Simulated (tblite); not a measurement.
# C5H11AlFN: molecular dynamics (part 1 of 2)

C5H11AlFN, computed with GFN2-xTB Langevin dynamics, gas phase (tblite 0.8.0).

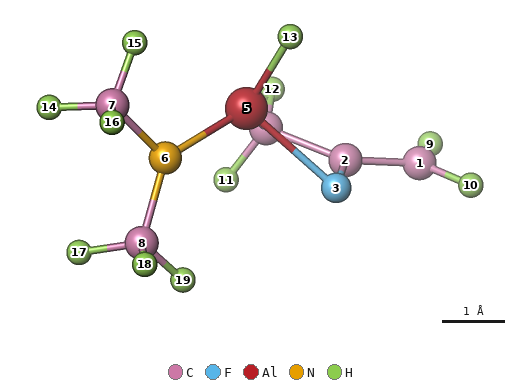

Fig. 1: The input geometry (ball-and-stick view, seen at a tilt; atoms are numbered from 1 in the order of the input). Sticks mark near contacts.

Key numbers:

| quantity | value |
| --- | --- |
| outcome | finished |
| mean temperature over the second half | 362 K |
| trajectory | 41 frames kept, 1000 fs |
| hardware | 1 CPU thread, shared host |
| wall time | 17 s |
| peak memory | 0.19 GiB |

Input file:
```
{"job": {"kind": "md", "xc": "GFN2-xTB", "basis": "xTB", "temperature": 300, "steps": 2000, "every": 50}, "charge": 0, "multiplicity": 1}
C      3.473451    -0.938508     0.615092
C      2.274418    -0.552024     0.236929
F      1.166571    -1.001475     1.043297
C      1.720919     0.350506    -0.771534
Al     0.208550     0.665258     0.587976
N     -1.500248     0.247987     0.225148
C     -2.476422     1.295055     0.451687
C     -2.114176    -0.970365    -0.267985
H      4.337899    -0.645572     0.049203
H      3.627856    -1.558596     1.479624
H      1.274527    -0.246725    -1.581970
H      2.501783     0.967890    -1.209189
H      0.497734     1.544548     1.811685
H     -2.981178     1.586049    -0.477840
H     -1.958137     2.167132     0.855119
H     -3.243624     0.982594     1.169117
H     -2.637822    -0.796449    -1.216195
H     -2.841169    -1.365989     0.451928
H     -1.340736    -1.722065    -0.429227
```

The first line tells a small driver script what to run in tblite; the rest is the geometry in Å.

Launched with:
```bash
OMP_NUM_THREADS=1 python <driver script> task.json out
```

What the program printed:
```
t/fs     T/K      E/eV
    0.0   243.7   -680.94889
   25.0   181.7   -680.59437
   50.0   225.8   -680.64352
   75.0   155.3   -680.44563
  100.0   180.3   -680.45506
  125.0   330.9   -680.45359
  150.0   238.1   -680.36157
  175.0   329.2   -680.51525
  200.0   320.1   -680.40070
  225.0   266.6   -680.45016
  250.0   267.2   -680.43447
  275.0   345.2   -680.41284
  300.0   318.5   -680.33762
  325.0   309.4   -680.08374
  350.0   294.0   -680.08908
  375.0   275.3   -680.03600
  400.0   312.2   -680.02864
  425.0   389.5   -680.24459
  450.0   404.8   -680.10584
  475.0   443.1   -680.27073
  500.0   392.1   -680.24747
  525.0   370.4   -680.02717
  550.0   360.3   -680.14233
  575.0   335.9   -680.15038
  600.0   337.2   -680.14955
  625.0   458.4   -680.28535
  650.0   383.0   -679.89603
  675.0   506.1   -680.22363
  700.0   369.4   -680.02558
  725.0   377.9   -680.34136
  750.0   336.0   -680.18760
  775.0   380.2   -680.14914
  800.0   414.8   -680.17029
  825.0   290.2   -679.87430
  850.0   352.7   -680.02372
  875.0   309.7   -680.14529
  900.0   301.8   -680.11437
  925.0   316.2   -680.17794
  950.0   265.6   -680.09618
  975.0   317.1   -680.15984
 1000.0   422.2   -680.20682
```

Trajectory as extended XYZ (Å, eV, eV/Å), 25 of the 41 frames kept, from step=0 to step=40:
```
19
Properties=species:S:1:pos:R:3:forces:R:3 step=0 time_fs=0.0 energy=-680.94889 temperature=243.7
C     3.4735   -0.9385    0.6151    0.0041   0.0044   0.0007
C     2.2744   -0.5520    0.2369   -0.0005   0.0001  -0.0001
F     1.1666   -1.0015    1.0433   -0.0075  -0.0043  -0.0032
C     1.7209    0.3505   -0.7715   -0.0024   0.0057  -0.0015
Al    0.2086    0.6653    0.5880   -0.0023  -0.0024   0.0045
N    -1.5002    0.2480    0.2251   -0.0026   0.0034   0.0047
C    -2.4764    1.2951    0.4517   -0.0059   0.0024   0.0009
C    -2.1142   -0.9704   -0.2680    0.0047   0.0000  -0.0037
H     4.3379   -0.6456    0.0492    0.0034   0.0000   0.0011
H     3.6279   -1.5586    1.4796   -0.0006   0.0009   0.0004
H     1.2745   -0.2467   -1.5820    0.0029   0.0005   0.0016
H     2.5018    0.9679   -1.2092   -0.0031  -0.0052  -0.0054
H     0.4977    1.5445    1.8117    0.0016   0.0004   0.0007
H    -2.9812    1.5860   -0.4778    0.0053   0.0011  -0.0039
H    -1.9581    2.1671    0.8551    0.0058  -0.0025   0.0003
H    -3.2436    0.9826    1.1691    0.0002  -0.0016   0.0036
H    -2.6378   -0.7964   -1.2162   -0.0012  -0.0030  -0.0007
H    -2.8412   -1.3660    0.4519   -0.0003   0.0017  -0.0036
H    -1.3407   -1.7221   -0.4292   -0.0014  -0.0014   0.0035
19
Properties=species:S:1:pos:R:3:forces:R:3 step=2 time_fs=50.0 energy=-680.64352 temperature=225.8
C     3.4407   -0.9777    0.6794   -0.8864  -0.9170   0.9345
C     2.2445   -0.5364    0.3542   -0.1430   0.0471  -0.7486
F     1.1315   -0.9488    1.1484    0.0829  -0.0863   0.3160
C     1.6765    0.3062   -0.7233    0.5354   0.0126  -0.5009
Al    0.1235    0.6581    0.6459   -0.4201  -0.3642  -0.3230
N    -1.6029    0.1900    0.2785    0.3234   0.1148  -0.5350
C    -2.5827    1.2684    0.3863   -0.4376  -0.5485   0.6166
C    -2.1025   -1.0763   -0.3183   -0.7114   1.4003   0.3640
H     4.2835   -0.8483    0.0653    0.6189   0.3747  -0.3816
H     3.5385   -1.6609    1.5300    0.0951   0.4658  -0.3212
H     1.3810   -0.3903   -1.5886    0.2063   0.8695   0.9704
H     2.4782    0.9921   -1.1109   -0.7240  -0.6114   0.1938
H     0.2991    1.4610    1.9527    0.1214   0.0510  -0.1742
H    -2.9430    1.6394   -0.5753    0.0502  -0.0533  -0.0831
H    -2.1910    2.1029    0.9729    0.4960  -0.0302  -0.2799
H    -3.4554    0.9496    0.9888    0.0342  -0.1947  -0.3627
H    -2.4944   -0.9626   -1.3621    0.6182  -0.0163   0.5982
H    -2.9654   -1.3959    0.2821    0.1374  -0.2475  -0.0120
H    -1.2900   -1.7805   -0.2311    0.0029  -0.2664  -0.2715
19
Properties=species:S:1:pos:R:3:forces:R:3 step=3 time_fs=75.0 energy=-680.44563 temperature=155.3
C     3.3910   -0.9821    0.7949    0.0714   1.0036  -0.8653
C     2.2004   -0.6024    0.3729   -0.0763   0.5166   0.0778
F     1.0774   -0.9297    1.2243   -0.1151  -0.2930   0.0509
C     1.6502    0.2910   -0.6536   -0.4722  -0.6943  -0.6616
Al    0.0536    0.6381    0.5868    1.2069   0.3773   0.1449
N    -1.5786    0.1514    0.1917   -0.8089   0.6510  -0.2430
C    -2.5417    1.2605    0.3917   -1.1841  -0.9681   0.2112
C    -2.1375   -1.1005   -0.3534    0.5504   1.4903  -0.5591
H     4.2556   -0.6344    0.2447   -0.1378  -0.2736  -0.0613
H     3.5896   -1.4557    1.7124   -0.0679  -0.5456   0.6604
H     1.1438   -0.3339   -1.4710    0.6717   0.5267   0.6725
H     2.3928    0.9396   -1.1136    0.0512  -0.2931  -0.0257
H     0.2728    1.7466    1.6019   -0.0221   0.0452   0.2765
H    -3.0454    1.6878   -0.4995    0.6442  -0.3937  -0.0497
H    -2.1591    2.0927    0.9732    0.7470  -0.0662  -0.1586
H    -3.3822    0.8918    1.0171    0.1346  -0.0797  -0.1648
H    -2.2364   -1.0044   -1.4696    0.3359  -0.6007   0.8426
H    -3.1030   -1.1455    0.0487   -1.7274  -0.5012   0.4638
H    -1.5746   -1.9473    0.0393    0.1985   0.0985  -0.6114
19
Properties=species:S:1:pos:R:3:forces:R:3 step=5 time_fs=125.0 energy=-680.45359 temperature=330.9
C     3.3994   -1.0353    0.8413   -0.3904  -1.3127   1.1306
C     2.1838   -0.7471    0.4386   -0.2542   0.3426  -0.7578
F     1.0869   -1.0992    1.2168   -0.4485  -0.2244   0.9254
C     1.6201    0.0175   -0.6897   -0.0529  -0.9414  -0.5172
Al    0.0895    0.5354    0.5311    0.5540  -0.1123   0.0543
N    -1.5572   -0.0418    0.2071    0.7907   2.7629   0.4197
C    -2.4519    1.0921    0.1715   -1.0892   0.2925   0.7114
C    -2.2072   -1.1798   -0.2149   -1.4099  -1.6333   0.6645
H     4.2277   -0.9475    0.1870    0.4449   0.3463  -0.0815
H     3.5135   -1.6324    1.7723    0.1254   0.6704  -0.7987
H     1.2943   -0.7158   -1.4897    0.0463   0.4701   0.6487
H     2.4276    0.5494   -1.1230    0.6332   0.7741  -0.6053
H     0.3833    1.6143    1.5796   -0.0836  -0.0183   0.0643
H    -2.9907    1.2416   -0.7507    0.3536  -0.0530  -1.0635
H    -1.9653    2.0051    0.4465    0.7459   0.5556  -0.0275
H    -3.3094    1.0557    0.8583    0.1149  -0.6285   0.6226
H    -2.7230   -0.9739   -1.1418   -0.3788  -0.3552  -0.5193
H    -2.9547   -1.4607    0.5804    0.1601  -0.2741  -0.7098
H    -1.4833   -1.9637   -0.3278    0.1382  -0.6613  -0.1608
19
Properties=species:S:1:pos:R:3:forces:R:3 step=7 time_fs=175.0 energy=-680.51525 temperature=329.2
C     3.3844   -1.1812    0.8419    0.6696  -0.2173  -1.0193
C     2.2048   -1.0054    0.3049   -0.4935   0.6096   0.6098
F     1.0881   -1.2237    1.2028   -0.2192  -0.1409   0.0488
C     1.6795   -0.2623   -0.8194    0.8153   0.4200  -1.5537
Al    0.1460    0.2719    0.4169    1.0260   0.6089   1.0541
N    -1.5339   -0.1490    0.1859   -1.9737  -0.3915   0.2277
C    -2.4922    0.9433    0.0572   -1.1131   0.1222  -0.4716
C    -2.1837   -1.4507    0.0364    0.0461  -0.1802  -0.9310
H     4.1931   -1.1847    0.1149    0.1359   0.2367   0.6477
H     3.5325   -1.4249    1.8644    0.1707  -0.3639   0.2569
H     1.2427   -0.9485   -1.5617   -0.0874  -0.0465  -0.0542
H     2.4933    0.3038   -1.3835   -0.8749  -0.6888   0.8104
H     0.4594    1.2662    1.6075   -0.0936  -0.1376  -0.4779
H    -2.7758    1.0981   -1.0112    0.1276  -0.1023   0.4252
H    -2.0352    1.8514    0.4077    0.4191   0.4117   0.0893
H    -3.4937    0.8946    0.6074    1.2971  -0.6233  -0.2997
H    -2.7171   -1.4698   -0.9553    0.3184  -0.1709   0.6596
H    -2.9492   -1.6505    0.8147    0.5498   0.0988  -0.2185
H    -1.3957   -2.2466    0.0169   -0.7202   0.5550   0.1965
19
Properties=species:S:1:pos:R:3:forces:R:3 step=8 time_fs=200.0 energy=-680.40070 temperature=320.1
C     3.3779   -1.2320    0.7587   -0.7166  -0.9098   1.8356
C     2.1754   -1.0372    0.2958   -0.4769  -0.2754  -0.6589
F     1.0367   -1.2716    1.2210    0.4142  -0.1653  -0.4065
C     1.6757   -0.5097   -0.9630   -0.0943   1.3887   0.1300
Al    0.2272    0.1955    0.3993   -1.0312   0.0880  -0.4873
N    -1.5465   -0.1868    0.1584   -0.3178  -0.1762   0.5153
C    -2.4958    0.8640    0.0435   -0.1006   2.2655  -0.4520
C    -2.2978   -1.4074    0.1273    0.3569  -1.8660  -1.7772
H     4.1546   -0.9953    0.1290    1.6136   0.1643  -0.9798
H     3.5630   -1.6968    1.7285    0.0230   0.5222  -0.3347
H     1.2005   -1.2190   -1.6285   -0.1362  -0.5334   0.1047
H     2.4551    0.0050   -1.5732   -0.4088  -0.4039   0.6915
H     0.4973    1.3661    1.3331    0.1657   0.0899   0.0657
H    -2.8685    1.0430   -0.9996    0.3277  -0.2369   0.4148
H    -2.0156    1.8191    0.3779   -0.2856  -0.4803  -0.2948
H    -3.4065    0.7385    0.6483    0.3082  -0.1804   0.1321
H    -2.5902   -1.6958   -0.9671    0.1805   0.5027   1.3027
H    -3.2653   -1.3889    0.6851    0.9691  -0.0437  -0.0121
H    -1.5973   -2.2231    0.4233   -0.7910   0.2499   0.2109
19
Properties=species:S:1:pos:R:3:forces:R:3 step=10 time_fs=250.0 energy=-680.43447 temperature=267.2
C     3.3955   -1.1694    0.7121    0.0550  -0.7097   1.0228
C     2.1339   -1.1883    0.3266    0.0636   0.8139  -0.5158
F     1.1033   -1.5047    1.2622    0.3275   0.2776  -0.4215
C     1.5363   -0.5941   -0.8887   -0.1465  -0.0345   1.0994
Al    0.1061    0.1768    0.4202    1.4005  -0.0685   0.0737
N    -1.5644   -0.2306    0.2359   -0.5981  -1.6650  -1.2337
C    -2.4093    0.9338    0.1783   -1.2785  -0.6974  -0.2637
C    -2.1837   -1.5577    0.0200   -0.1682   1.2010   0.1348
H     4.2093   -0.9386    0.0413   -0.2953  -0.0297   0.1717
H     3.6310   -1.5116    1.7270    0.1238   0.2283  -0.5727
H     0.9397   -1.3526   -1.3650   -0.5253  -0.5285  -0.4256
H     2.3049   -0.3034   -1.5819    0.2311   0.3370  -0.1335
H     0.1636    1.2043    1.5370    0.5084   0.1945   0.0432
H    -3.2320    0.8761   -0.5782    0.6417  -0.1266   0.1814
H    -1.7755    1.7707   -0.0780   -0.0592   0.3812   0.3445
H    -2.9070    1.0020    1.1444   -0.1110   0.6818   0.1157
H    -2.6275   -1.6971   -0.9657    0.0591   0.2354  -0.2379
H    -2.9733   -1.6486    0.7408   -0.5573  -0.3639   0.5022
H    -1.4516   -2.3315    0.1769    0.3287  -0.1268   0.1150
19
Properties=species:S:1:pos:R:3:forces:R:3 step=12 time_fs=300.0 energy=-680.33762 temperature=318.5
C     3.4544   -1.2073    0.7537    1.9584   0.8784  -1.2075
C     2.2342   -1.1760    0.3125   -1.6097  -0.1426  -0.0795
F     1.2195   -1.5824    1.3214    0.3006   0.3565  -0.7005
C     1.4946   -0.6771   -0.8533    0.6599   0.0798  -0.3075
Al    0.2580    0.1244    0.6045    0.7409  -0.2511  -0.1425
N    -1.4033   -0.2825    0.2138   -2.0681  -0.2291   0.6322
C    -2.5530    0.6251    0.4688    1.8174  -0.4389   0.6227
C    -2.0311   -1.5714    0.0006    1.2323  -0.5581  -1.5542
H     4.2662   -0.8099    0.0885   -0.8644  -0.6710   0.7386
H     3.7382   -1.5466    1.7116    0.1088  -0.1659   0.6107
H     0.8735   -1.5189   -1.2773    0.6179   0.7310   0.1640
H     2.2029   -0.2457   -1.6326   -0.9260  -0.7056   0.9270
H     0.6886    1.0946    1.7101    0.0486   0.0152  -0.0711
H    -3.0474    0.6621   -0.4722   -1.0540   0.3140  -0.4296
H    -2.0794    1.5848    0.6795   -0.5398   0.1577   0.3598
H    -3.1541    0.1931    1.3028    0.1745   0.7685  -0.6405
H    -2.8383   -1.4841   -0.7370   -0.0540  -0.0581   0.1888
H    -2.3501   -2.0847    0.8700   -0.7431  -0.0571   1.1348
H    -1.2960   -2.2596   -0.4245    0.1999  -0.0235  -0.2458
19
Properties=species:S:1:pos:R:3:forces:R:3 step=13 time_fs=325.0 energy=-680.08374 temperature=309.4
C     3.5774   -1.2863    0.8012    0.1869  -0.6919   1.4582
C     2.3704   -1.2313    0.2903   -0.5452   0.1967   0.1669
F     1.3077   -1.5222    1.2875   -0.3115   0.1263   0.3214
C     1.6441   -0.7076   -0.8241   -1.3633  -0.3336   0.4216
Al    0.2275   -0.0124    0.6417   -0.0109  -0.2306  -0.7331
N    -1.5306   -0.3203    0.2755   -0.8774   0.2831   1.4248
C    -2.6610    0.6390    0.6289    2.8623  -1.1090   0.2765
C    -1.9463   -1.6787    0.0348    1.0074  -0.6146  -2.5513
H     4.4435   -1.3186    0.1816    0.2568   0.2833  -0.0182
H     3.6723   -1.5096    1.9015    0.1084   0.2077  -1.4660
H     0.8887   -1.4632   -1.1936    0.7823   0.3954  -0.0590
H     2.2408   -0.2876   -1.5972    0.3278   0.0779  -0.5271
H     0.5872    1.0941    1.5853    0.1682   0.2473   0.3017
H    -3.1738    0.7794   -0.3104   -0.8115   0.1483   0.3322
H    -2.0308    1.5308    0.8743   -1.1237  -0.3061   0.1088
H    -3.1820    0.1972    1.5246    0.0469   0.8598  -1.1990
H    -2.3593   -1.7745   -1.0284    0.1517   0.0497   0.9839
H    -2.5761   -2.2731    0.6587   -0.8315   0.4997   0.9838
H    -1.0054   -2.2571    0.0319   -0.0235  -0.0893  -0.2260
19
Properties=species:S:1:pos:R:3:forces:R:3 step=15 time_fs=375.0 energy=-680.03600 temperature=275.3
C     3.6669   -1.3759    0.7621    0.5023   0.1664  -3.1970
C     2.4064   -1.1887    0.5050   -1.2754   0.2099  -0.6566
F     1.4154   -1.3246    1.5182   -0.0023  -0.1709   0.3008
C     1.7006   -0.7153   -0.7270    1.3741  -0.2677  -0.1103
Al    0.2343   -0.1393    0.4985   -1.0298   1.2977   0.7307
N    -1.5377   -0.5371    0.5314   -1.2782  -0.3176  -1.4705
C    -2.5823    0.5813    0.5959    1.0824  -3.4647  -0.4296
C    -2.2001   -1.7990    0.1131   -0.3710  -0.2996   2.0040
H     4.2927   -1.3558   -0.1718   -0.3582   0.1429   1.2571
H     4.1076   -1.6882    1.6229    0.8528  -0.5564   2.0539
H     1.3478   -1.6034   -1.2974    0.2894   0.2931   0.0345
H     2.5033   -0.1872   -1.3000   -0.9655  -0.3791  -0.0138
H     0.4790    1.1893    1.3454    0.0564  -0.4695  -0.2364
H    -3.0016    0.7003   -0.3959   -0.0891   0.4474   0.1308
H    -2.0215    1.3315    1.0115    0.9097   2.3116   0.3962
H    -3.3053    0.2565    1.3255   -0.6332  -0.0397   0.0660
H    -2.7162   -1.9628   -0.8228    0.2311   0.9379  -0.6506
H    -2.9631   -2.0295    0.8753   -0.4157   0.3525   0.0593
H    -1.5783   -2.6629    0.2617    1.1201  -0.1941  -0.2687
19
Properties=species:S:1:pos:R:3:forces:R:3 step=17 time_fs=425.0 energy=-680.24459 temperature=389.5
C     3.7207   -1.3469    0.9403    0.0820   0.2824  -0.8040
C     2.4799   -1.1157    0.5453   -0.2321  -0.1357   0.2519
F     1.5118   -1.2245    1.5690   -0.3145   0.1042   0.4676
C     1.6882   -0.8066   -0.6489    0.6091   0.4506  -1.3439
Al    0.1025   -0.0100    0.3879    0.9791  -0.8383   0.2168
N    -1.5547   -0.7059    0.4132    0.5261  -1.4129  -0.1075
C    -2.3020    0.4985    0.5269   -0.6077   0.3437   0.6563
C    -2.4547   -1.8681    0.4160    1.1535  -0.4739  -0.2622
H     4.5571   -1.3527    0.2293   -0.5707   0.0699   0.6033
H     3.8887   -1.4969    1.9926    0.2655  -0.1125  -0.1294
H     1.2587   -1.7870   -1.0009    0.4292   0.6639  -0.1438
H     2.3297   -0.2985   -1.4542   -0.8335  -1.0660   0.8864
H     0.3748    1.3070    1.1276    0.1156   0.0918   0.0594
H    -3.0010    0.5654   -0.2959    0.0877   0.8303  -0.7902
H    -1.5759    1.3298    0.7110   -0.9561  -0.2044  -0.5355
H    -2.9638    0.3933    1.3698   -0.3049   0.4497   0.9797
H    -3.3457   -1.6388   -0.1244   -0.8420   0.3847  -0.2907
H    -2.7182   -2.2569    1.4042    0.0558   0.4096   0.1565
H    -2.0272   -2.7182   -0.1292    0.3581   0.1628   0.1292
19
Properties=species:S:1:pos:R:3:forces:R:3 step=18 time_fs=450.0 energy=-680.10584 temperature=404.8
C     3.6752   -1.1068    0.8752    0.3788   0.1321  -1.7634
C     2.3894   -1.0348    0.6487   -0.4725   0.2874  -1.3051
F     1.4567   -1.1391    1.6943   -0.1206  -0.2219  -0.3241
C     1.6894   -0.7845   -0.6860   -2.4817  -2.4199   3.9481
Al    0.1738   -0.1397    0.4246   -0.5640   0.9786   0.1910
N    -1.5834   -0.5472    0.2730   -0.4056  -0.1893   1.4217
C    -2.4040    0.6766    0.6222    1.1894  -1.2570  -0.5741
C    -2.3286   -1.8252    0.4258   -0.2350   0.4725  -1.4814
H     4.2610   -0.9879   -0.0523   -0.0109  -0.1618   0.8785
H     4.1667   -1.3311    1.7708    0.3522  -0.0136   0.9204
H     1.2374   -1.8006   -0.9347    0.4980   0.5878  -0.1494
H     2.2955   -0.4678   -1.4086    2.3244   1.0221  -2.6103
H     0.5014    1.1941    1.1371    0.0021   0.0275   0.0771
H    -3.1481    0.7669   -0.1505   -0.3623   0.3251  -0.4604
H    -1.6688    1.5241    0.5544   -0.9797  -0.6460   0.4854
H    -2.9556    0.5415    1.5636    0.6026   0.3760  -0.0339
H    -3.2703   -1.6623   -0.1390    0.0451  -0.2713   0.3888
H    -2.5780   -2.1798    1.4404    0.3175   0.4259  -0.2632
H    -1.8053   -2.6300   -0.1442   -0.0776   0.5457   0.6544
```

Hardware used: one thread of Intel Xeon Platinum 8488C. The machine was shared with other jobs.
